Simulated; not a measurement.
**Run report: AlBH6O, nudged elastic band**

System: AlBH6O.
Method: RKS PBE-D4/def2-SVP.

It belongs to a series of runs on one base structure; here: band between the two ends. Figures and captions count atoms from 1; the log counts them from 0 in places.

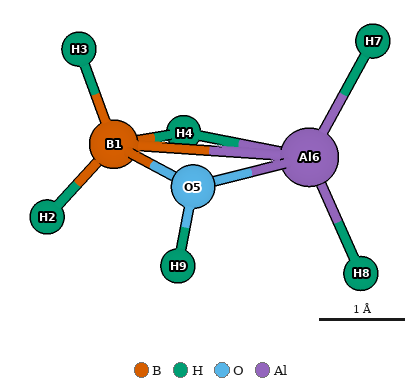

Fig. 1: The structure as given in the input (ball-and-stick view, seen at a tilt; atoms are numbered from 1 in the order of the input). Sticks mark near contacts. Bond lengths as drawn: Al–B 2.32 Å, Al–H 1.59 to 1.78 Å, Al–O 1.88 Å, B–H 1.22 to 1.33 Å, B–O 1.56 Å and H–O 0.97 Å.

### Key numbers

| quantity | value |
| --- | --- |
| outcome | converged |
| highest image above the start | 1.111 eV |
| highest image above the end | 0.845 eV |
| hardware | 1 thread of Intel Xeon @ 2.50GHz (Skylake/Cascade Lake), 32 GiB of memory available, shared host |
| wall time | 6 min |
| peak memory | 0.16 GiB |

### Remarks

Whether the highest image is a saddle point, and of what order, was not checked.

### The input
```yaml
crystal:
  periodic: [false, false, false]
  atoms:
    - { symbol: B, position_ang: [0.165095, -0.425388, 0.140385] }
    - { symbol: H, position_ang: [-0.410327, 0.532196, 0.629025] }
    - { symbol: H, position_ang: [1.268987, -0.271369, -0.350255] }
    - { symbol: H, position_ang: [-0.622456, -0.787804, -0.871765] }
    - { symbol: O, position_ang: [0.143736, -1.673028, 1.07993] }
    - { symbol: Al, position_ang: [-0.797269, -2.476565, -0.338489] }
    - { symbol: H, position_ang: [0.10653, -3.419843, -1.23708] }
    - { symbol: H, position_ang: [-2.324797, -2.669094, 0.065125] }
    - { symbol: H, position_ang: [-0.3682, -1.479705, 1.885824] }
basis:
  gaussian: { orbitals: def2-SVP }
hamiltonian:
  xc: pbe
  dispersion: d4
neb:
  order_check: false
  images: 4
  f_tol: 0.05
  max_iterations: 60
  climbing: false
  final_atoms:
    - { symbol: B, position_ang: [0.06148043, -0.32226146, -0.59189241] }
    - { symbol: H, position_ang: [0.05445801, 0.06320638, 2.33338227] }
    - { symbol: H, position_ang: [1.22344996, -0.11110727, -0.91524465] }
    - { symbol: H, position_ang: [-0.67664351, 0.59437537, -0.25219177] }
    - { symbol: O, position_ang: [-0.41476172, -1.57839208, -0.61584504] }
    - { symbol: Al, position_ang: [-1.01355443, -3.1929211, -0.59026445] }
    - { symbol: H, position_ang: [-0.82836873, -3.99500359, 0.76890261] }
    - { symbol: H, position_ang: [-1.69213707, -3.71672935, -1.92787479] }
    - { symbol: H, position_ang: [0.44737606, -0.4117669, 2.79372823] }
  initial_path:
    images:
      - { positions_ang: [[0.165095, -0.425388, 0.140385], [-0.410327, 0.532196, 0.629025], [1.268987, -0.271369, -0.350255], [-0.622456, -0.787804, -0.871765], [0.143736, -1.673028, 1.07993], [-0.797269, -2.476565, -0.338489], [0.10653, -3.419843, -1.23708], [-2.324797, -2.669094, 0.065125], [-0.3682, -1.479705, 1.885824]] }
      - { positions_ang: [[0.11665469, -0.25858159, 0.09723056], [-0.24995794, 0.30712485, 1.00598061], [1.19902424, -0.17480798, -0.42087062], [-0.75940524, -0.46055944, -0.76200694], [0.10629911, -1.65923429, 0.86750656], [-0.78924119, -2.67653516, -0.31673821], [0.03954924, -3.79270982, -0.92338513], [-2.28223859, -2.71083741, -0.2991111], [-0.21938531, -1.24445916, 1.75409426]] }
      - { positions_ang: [[0.06821438, -0.09177519, 0.05407612], [-0.08958888, 0.08205371, 1.38293622], [1.12906148, -0.07824696, -0.49148623], [-0.89635449, -0.13331488, -0.65224888], [0.06886222, -1.64544059, 0.65508313], [-0.78121337, -2.87650531, -0.29498742], [-0.02743153, -4.16557664, -0.60969026], [-2.23968018, -2.75258082, -0.6633472], [-0.07057062, -1.00921332, 1.62236452]] }
      - { positions_ang: [[0.04749146, -0.07114988, -0.09237936], [0.00336812, -0.01174422, 1.72380767], [1.11995407, -0.04619461, -0.60448416], [-0.90719199, 0.14312099, -0.52833423], [-0.04283732, -1.6265134, 0.31592812], [-0.82447046, -3.01977653, -0.34534251], [-0.21441127, -4.28060875, -0.20849374], [-2.1131482, -2.96210789, -1.06194716], [0.09254459, -0.7956257, 1.80394536]] }
      - { positions_ang: [[0.05448595, -0.19670567, -0.34213589], [0.02891306, 0.02573108, 2.02859497], [1.17170202, -0.07865094, -0.7598644], [-0.79191775, 0.36874818, -0.390263], [-0.22879952, -1.60245274, -0.14995846], [-0.91901245, -3.10634881, -0.46780348], [-0.52139, -4.13780617, 0.28020444], [-1.90264263, -3.33941862, -1.49491097], [0.26996033, -0.6036963, 2.29883679]] }
      - { positions_ang: [[0.06148043, -0.32226146, -0.59189241], [0.05445801, 0.06320638, 2.33338227], [1.22344996, -0.11110727, -0.91524465], [-0.67664351, 0.59437537, -0.25219177], [-0.41476172, -1.57839208, -0.61584504], [-1.01355443, -3.1929211, -0.59026445], [-0.82836873, -3.99500359, 0.76890261], [-1.69213707, -3.71672935, -1.92787479], [0.44737606, -0.4117669, 2.79372823]] }
```

Command:
```bash
dft run input.yaml --threads 1 --pin off --max-ram 2048MiB --backend cpu --events-out ev --progress --plain --runs-dir out
```

### The program's output
```
Engine: dft, x86_64-unknown-linux-gnu
Functional definition: PBE
  parameter kappa = 0.804
  parameter beta = 0.06672455060314922
  exchange = pbe_x(kappa = kappa, mu = beta*pi^2/3)
  correlation = pbe_c(beta = beta)
838 factors; their error is unknown
mean field evaluation 1: about -9402.0937 eV, gradient 4.7e1 eV
mean field evaluation 2: about -9389.9554 eV, gradient 9.2e1 eV
mean field evaluation 4: about -9407.2417 eV, gradient 4.2e0 eV
mean field evaluation 8: about -9407.2633 eV, gradient 3.1e-2 eV
mean field -9407.26334450 eV, -345.7105514382 hartree, gradient 3.4e-5 eV, S^2 0.000000; 0 other end points of the search recorded, 0 dependent functions left out
the calculation of the forces begins
reference -9407.26338476 eV, -345.7105529178 hartree; 16, 16 occupied and 60, 60 virtual orbitals, 838 factors
838 factors; their error is unknown
mean field evaluation 16: about -9348.6776 eV, gradient 1.5e2 eV
mean field -9407.01969766 eV, -345.7015975820 hartree, gradient 1.5e-5 eV, S^2 0.000000; 0 other end points of the search recorded, 0 dependent functions left out
[... from here on the field's lines of each further geometry are left out, up to the last ...]
NEB iter   1: max|band force component| = 7.920e0 eV/Å  barrier→ = 3.5430 eV  barrier← = 3.2763 eV  Δτ_max = 0.2000 Å  (145 SCF iters)
NEB iter   2: max|band force component| = 5.133e0 eV/Å  barrier→ = 1.5745 eV  barrier← = 1.3079 eV  Δτ_max = 0.1997 Å  (116 SCF iters)
NEB iter   3: max|band force component| = 1.040e0 eV/Å  barrier→ = 1.5113 eV  barrier← = 1.2447 eV  Δτ_max = 0.0982 Å  (114 SCF iters)
NEB iter   4: max|band force component| = 6.372e-1 eV/Å  barrier→ = 1.4422 eV  barrier← = 1.1755 eV  Δτ_max = 0.2000 Å  (106 SCF iters)
NEB iter   5: max|band force component| = 2.405e0 eV/Å  barrier→ = 1.3427 eV  barrier← = 1.0761 eV  Δτ_max = 0.0985 Å  (110 SCF iters)
NEB iter   6: max|band force component| = 4.086e-1 eV/Å  barrier→ = 1.2140 eV  barrier← = 0.9473 eV  Δτ_max = 0.1965 Å  (107 SCF iters)
NEB iter   7: max|band force component| = 6.230e-1 eV/Å  barrier→ = 1.1059 eV  barrier← = 0.8392 eV  Δτ_max = 0.0984 Å  (103 SCF iters)
NEB iter   8: max|band force component| = 3.189e-1 eV/Å  barrier→ = 1.0248 eV  barrier← = 0.7581 eV  Δτ_max = 0.0996 Å  (106 SCF iters)
NEB iter   9: max|band force component| = 6.253e-1 eV/Å  barrier→ = 0.9778 eV  barrier← = 0.7112 eV  Δτ_max = 0.0500 Å  (104 SCF iters)
NEB iter  10: max|band force component| = 2.665e-1 eV/Å  barrier→ = 0.9816 eV  barrier← = 0.7150 eV  Δτ_max = 0.0971 Å  (103 SCF iters)
NEB iter  11: max|band force component| = 3.695e-1 eV/Å  barrier→ = 0.9945 eV  barrier← = 0.7278 eV  Δτ_max = 0.0493 Å  (105 SCF iters)
NEB iter  12: max|band force component| = 2.897e-1 eV/Å  barrier→ = 0.9996 eV  barrier← = 0.7330 eV  Δτ_max = 0.0502 Å  (105 SCF iters)
NEB iter  13: max|band force component| = 2.313e-1 eV/Å  barrier→ = 1.0021 eV  barrier← = 0.7355 eV  Δτ_max = 0.0501 Å  (106 SCF iters)
NEB iter  14: max|band force component| = 3.314e-1 eV/Å  barrier→ = 1.0221 eV  barrier← = 0.7554 eV  Δτ_max = 0.0250 Å  (105 SCF iters)
NEB iter  15: max|band force component| = 2.145e-1 eV/Å  barrier→ = 1.0192 eV  barrier← = 0.7525 eV  Δτ_max = 0.0499 Å  (107 SCF iters)
NEB iter  16: max|band force component| = 1.930e-1 eV/Å  barrier→ = 1.0406 eV  barrier← = 0.7739 eV  Δτ_max = 0.1001 Å  (105 SCF iters)
NEB iter  17: max|band force component| = 2.009e-1 eV/Å  barrier→ = 1.0792 eV  barrier← = 0.8126 eV  Δτ_max = 0.1003 Å  (105 SCF iters)
NEB iter  18: max|band force component| = 1.720e-1 eV/Å  barrier→ = 1.1229 eV  barrier← = 0.8562 eV  Δτ_max = 0.1000 Å  (107 SCF iters)
NEB iter  19: max|band force component| = 1.826e-1 eV/Å  barrier→ = 1.1289 eV  barrier← = 0.8622 eV  Δτ_max = 0.0500 Å  (103 SCF iters)
NEB iter  20: max|band force component| = 1.318e-1 eV/Å  barrier→ = 1.1260 eV  barrier← = 0.8593 eV  Δτ_max = 0.0504 Å  (105 SCF iters)
NEB iter  21: max|band force component| = 2.058e-1 eV/Å  barrier→ = 1.1319 eV  barrier← = 0.8652 eV  Δτ_max = 0.0250 Å  (104 SCF iters)
NEB iter  22: max|band force component| = 9.739e-2 eV/Å  barrier→ = 1.1677 eV  barrier← = 0.9010 eV  Δτ_max = 0.0125 Å  (109 SCF iters)
NEB iter  23: max|band force component| = 5.098e-2 eV/Å  barrier→ = 1.1661 eV  barrier← = 0.8994 eV  Δτ_max = 0.0125 Å  (109 SCF iters)
NEB iter  24: max|band force component| = 5.032e-2 eV/Å  barrier→ = 1.1646 eV  barrier← = 0.8979 eV  Δτ_max = 0.0125 Å  (94 SCF iters)
NEB iter  25: max|band force component| = 5.266e-2 eV/Å  barrier→ = 1.1589 eV  barrier← = 0.8922 eV  Δτ_max = 0.0250 Å  (108 SCF iters)
NEB iter  26: max|band force component| = 5.522e-2 eV/Å  barrier→ = 1.1470 eV  barrier← = 0.8803 eV  Δτ_max = 0.0250 Å  (108 SCF iters)
NEB iter  27: max|band force component| = 5.927e-2 eV/Å  barrier→ = 1.1266 eV  barrier← = 0.8599 eV  Δτ_max = 0.0125 Å  (108 SCF iters)
the calculation of the forces begins
reference -9406.88928257 eV, -345.6968049157 hartree; 16, 16 occupied and 60, 60 virtual orbitals, 838 factors
838 factors; their error is unknown
mean field evaluation 928: about -9406.1539 eV, gradient 2.7e-5 eV
mean field -9406.15386714 eV, -345.6697788974 hartree, gradient 9.9e-6 eV, S^2 0.000000; 1 other end points of the search recorded, 0 dependent functions left out
the calculation of the forces begins
reference -9406.15390772 eV, -345.6697803885 hartree; 16, 16 occupied and 60, 60 virtual orbitals, 838 factors
NEB iter  28: max|band force component| = 3.479e-2 eV/Å  barrier→ = 1.1113 eV  barrier← = 0.8446 eV  Δτ_max = 0.0000 Å  (198 SCF iters)
```

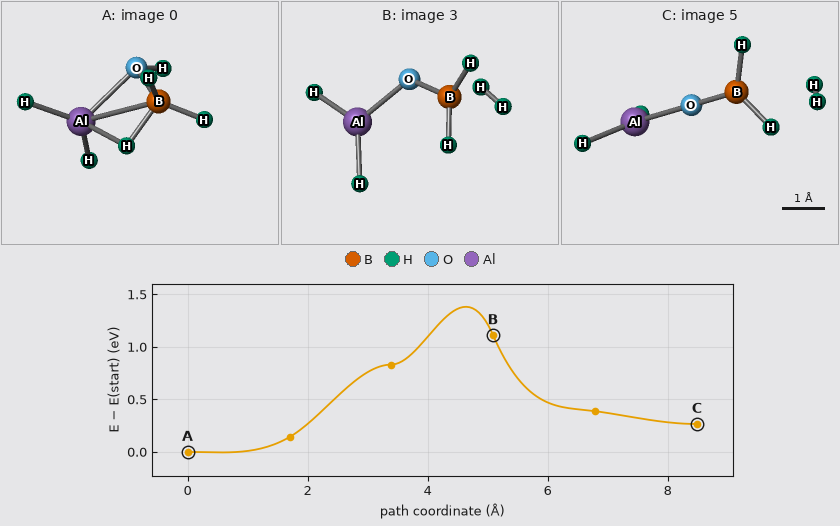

Fig. 2: Images of the last band (counted from 0; ball-and-stick, seen at a tilt) above the energy along the path; the line is a cubic interpolation that uses the forces. The highest image is number 3, 1.111 eV above the start and 0.845 eV above the end; the end lies 0.267 eV above the start. The path is 8.49 Å long. The band converged in 28 iterations.

```
Total energy: -9406.28279113 eV, -345.6745167664 hartree
Atom 0 at     0.114815    -0.449434    -0.027817 Å, force     0.172366    -0.333531    -0.315267 eV/Å
Atom 1 at    -0.239857     0.090308     1.422395 Å, force     0.205550    -0.344363     0.440546 eV/Å
Atom 2 at     1.068841     0.293774    -0.183903 Å, force     0.098313    -0.021537    -0.086064 eV/Å
Atom 3 at    -0.972620    -0.094278    -0.486484 Å, force     0.014617     0.129764     0.200623 eV/Å
Atom 4 at     0.344899    -1.841509     0.164965 Å, force     0.201075    -0.138360    -0.602334 eV/Å
Atom 5 at    -0.806838    -3.029999    -0.323862 Å, force    -0.014244    -0.175488    -0.146188 eV/Å
Atom 6 at    -0.295897    -4.518776    -0.143871 Å, force    -0.095971    -0.147733    -0.007246 eV/Å
Atom 7 at    -2.191078    -2.474671    -0.890808 Å, force    -0.052310    -0.159031    -0.011228 eV/Å
Atom 8 at     0.139034    -0.646015     1.472084 Å, force    -0.529396     1.190278     0.527158 eV/Å
Dipole moment:    -0.187240    -0.042129     0.256374 e Å
this run last wrote the band of iteration 28 to [file]
```

### The last band as extended XYZ (Å, eV, eV/Å)
```
9
Properties=species:S:1:pos:R:3:forces:R:3 image=0 energy=-9407.39402
B     0.1651   -0.4254    0.1404    0.0003   0.0100  -0.0085
H    -0.4103    0.5322    0.6290   -0.0024  -0.0073  -0.0032
H     1.2690   -0.2714   -0.3503   -0.0013   0.0016   0.0139
H    -0.6225   -0.7878   -0.8718    0.0019  -0.0145   0.0125
O     0.1437   -1.6730    1.0799    0.0119  -0.0015   0.0012
Al   -0.7973   -2.4766   -0.3385   -0.0035   0.0004  -0.0274
H     0.1065   -3.4198   -1.2371    0.0064  -0.0030  -0.0031
H    -2.3248   -2.6691    0.0651   -0.0207   0.0004   0.0050
H    -0.3682   -1.4797    1.8858    0.0074   0.0140   0.0095
9
Properties=species:S:1:pos:R:3:forces:R:3 image=1 energy=-9407.25161
B     0.0117   -0.3261    0.2096    0.0091  -0.0674   0.0186
H    -0.6422    0.6118    0.6315   -0.0724   0.0159  -0.1402
H     1.1772   -0.1157   -0.0885    0.0148  -0.0827   0.0394
H    -0.5962   -0.7293   -0.8885    0.1114  -0.1927  -0.0523
O    -0.1601   -1.5673    1.1530   -0.0484   0.0104   0.1395
Al   -0.9059   -2.4542   -0.3119   -0.0117   0.1358  -0.0211
H     0.0346   -3.7256   -0.5548    0.1045   0.1848  -0.1955
H    -2.4625   -2.4668   -0.6019   -0.1047   0.0118   0.1585
H     0.7047   -1.8974    1.4542   -0.0026  -0.0159   0.0531
9
Properties=species:S:1:pos:R:3:forces:R:3 image=2 energy=-9406.56151
B    -0.0620   -0.0704    0.1990   -0.0064  -0.0226  -0.0004
H    -0.4022    0.5134    1.2236    0.0004   0.0045  -0.0035
H     1.0507    0.2312   -0.2279    0.0005  -0.0019  -0.0003
H    -0.9326   -0.1062   -0.6755    0.0012   0.0046  -0.0028
O     0.0560   -1.6680    0.6075    0.0105   0.0028   0.0168
Al   -0.8907   -2.8958   -0.2531    0.0118   0.0097  -0.0276
H    -0.2919   -4.3485    0.0004   -0.0041   0.0007   0.0001
H    -2.1712   -2.4799   -1.0741   -0.0083  -0.0038   0.0133
H     0.8051   -1.8464    1.2030   -0.0057   0.0060   0.0044
9
Properties=species:S:1:pos:R:3:forces:R:3 image=3 energy=-9406.28275
B     0.1148   -0.4494   -0.0278    0.1724  -0.3335  -0.3153
H    -0.2399    0.0903    1.4224    0.2056  -0.3444   0.4405
H     1.0688    0.2938   -0.1839    0.0983  -0.0215  -0.0861
H    -0.9726   -0.0943   -0.4865    0.0146   0.1298   0.2006
O     0.3449   -1.8415    0.1650    0.2011  -0.1384  -0.6023
Al   -0.8068   -3.0300   -0.3239   -0.0142  -0.1755  -0.1462
H    -0.2959   -4.5188   -0.1439   -0.0960  -0.1477  -0.0072
H    -2.1911   -2.4747   -0.8908   -0.0523  -0.1590  -0.0112
H     0.1390   -0.6460    1.4721   -0.5294   1.1903   0.5272
9
Properties=species:S:1:pos:R:3:forces:R:3 image=4 energy=-9407.00479
B     0.1543   -0.4389   -0.4119   -0.0014   0.0020  -0.0214
H    -0.1790    0.2243    2.0965    0.0035   0.0071   0.0357
H     1.2447    0.1063   -0.5125    0.0065  -0.0091  -0.0181
H    -0.8768    0.2264   -0.3783    0.0036   0.0173   0.0095
O     0.0970   -1.7903   -0.3681   -0.0084   0.0094  -0.0268
Al   -0.9391   -3.1750   -0.5112   -0.0074  -0.0135  -0.0144
H    -0.4612   -4.4783    0.2602   -0.0034   0.0024   0.0173
H    -2.2369   -3.0419   -1.4226   -0.0033  -0.0323  -0.0263
H     0.3582   -0.3033    2.2508    0.0102   0.0168   0.0445
9
Properties=species:S:1:pos:R:3:forces:R:3 image=5 energy=-9407.12735
B     0.0615   -0.3223   -0.5919   -0.0002  -0.0112   0.0010
H     0.0545    0.0632    2.3334    0.0116  -0.0127   0.0135
H     1.2234   -0.1111   -0.9152   -0.0018  -0.0001  -0.0001
H    -0.6766    0.5944   -0.2522   -0.0027   0.0040  -0.0013
O    -0.4148   -1.5784   -0.6158    0.0058   0.0093   0.0028
Al   -1.0136   -3.1929   -0.5903   -0.0048  -0.0023   0.0009
H    -0.8284   -3.9950    0.7689    0.0002  -0.0001  -0.0026
H    -1.6921   -3.7167   -1.9279    0.0025   0.0003   0.0004
H     0.4474   -0.4118    2.7937   -0.0107   0.0129  -0.0146
```
